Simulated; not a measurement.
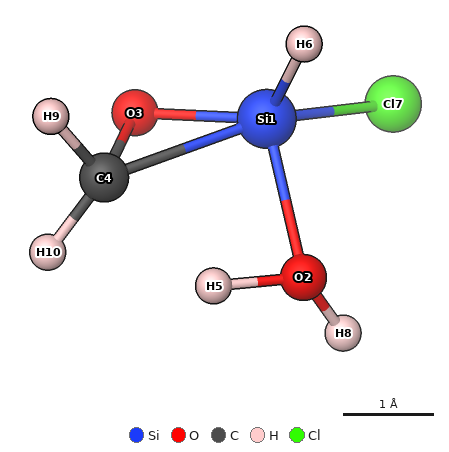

This is the input geometry for a constrained relaxation of CH$_{5}$ClO$_{2}$Si. Style: ball-and-stick. Shown at a tilt.

The reaction that was planned forms O2–H5, Si1–C4 and breaks Si1–O2, C4–H5 (atoms numbered from 1 in input order).

Computed with RKS PBE0-D4/def2-SVP.

Input
```yaml
crystal:
  periodic: [false, false, false]
  atoms:
    - {symbol: Si, position_ang: [-0.337200, 0.844600, 0.221000]}
    - {symbol: O, position_ang: [1.366800, 0.122700, 0.494800]}
    - {symbol: O, position_ang: [-1.008600, 0.146800, -1.051900]}
    - {symbol: C, position_ang: [-0.674100, -1.110500, -0.280100]}
    - {symbol: H, position_ang: [0.950200, -0.810000, 0.216900]}
    - {symbol: H, position_ang: [-1.005000, 0.929000, 1.497700]}
    - {symbol: Cl, position_ang: [0.333800, 2.715900, -0.232600]}
    - {symbol: H, position_ang: [2.186700, 0.483900, 0.123300]}
    - {symbol: H, position_ang: [-1.618300, -1.555000, 0.022300]}
    - {symbol: H, position_ang: [-0.194400, -1.767400, -1.011500]}
basis:
  gaussian: {orbitals: def2-SVP}
hamiltonian: {xc: pbe0, dispersion: d4}
relax: {f_tol: 0.04, max_steps: 150, escape_saddle: false, constraints: [{distance: [1, 4]}, {distance: [0, 3]}, {distance: [0, 1]}, {distance: [3, 4]}]}
```

Run as
```bash
dft run in.yaml --threads 4 --pin off --events-out ev --progress --plain --max-ram 9574MiB
```

### Where does the constrained relaxation end?

The largest move after the best rigid fit is that of H5, 0.16 Å. By element the largest moves are H 0.16 Å, O 0.12 Å, C 0.08 Å, Cl 0.05 Å, Si 0.05 Å. Among the contacts that change: Si1–Cl7 2.039 → 2.085 Å, Si1–O3 1.599 → 1.638 Å, Si1–H6 1.443 → 1.471 Å, O3–C4 1.513 → 1.496 Å. Among the angles between lasting bonds that change: Si1–O2–H8 124.8° → 116.5°, Si1–O2–H5 86.7° → 78.7°, H5–O2–H8 124.1° → 116.8°. Over 7 geometry steps the energy falls by 0.175 eV. The largest force component left free by the constraints goes from 1 to 0.016 eV/Å.

The structure at the end:

```xyz
10

Si   -0.3085    0.8192    0.2483
O     1.3951    0.1347    0.6073
O    -1.0434    0.1646   -1.0616
C    -0.6653   -1.1014   -0.3606
H     0.8692   -0.7450    0.3422
H    -0.9873    0.9610    1.5457
Cl    0.3557    2.7256   -0.2744
H     2.1088    0.4148    0.0108
H    -1.5596   -1.6116    0.0313
H    -0.1648   -1.7617   -1.0892
```

The end point in the same view:

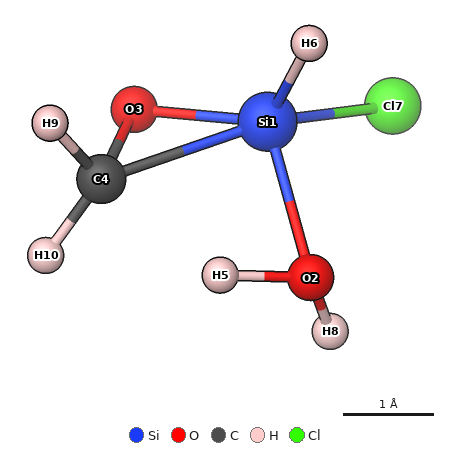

Time and hardware: the PBE0-D4/def2-SVP run behind this (10 atoms in its input) took 15 s of wall time on 4 threads of Arm Neoverse V1. The host was shared with other jobs. The program was a development build.
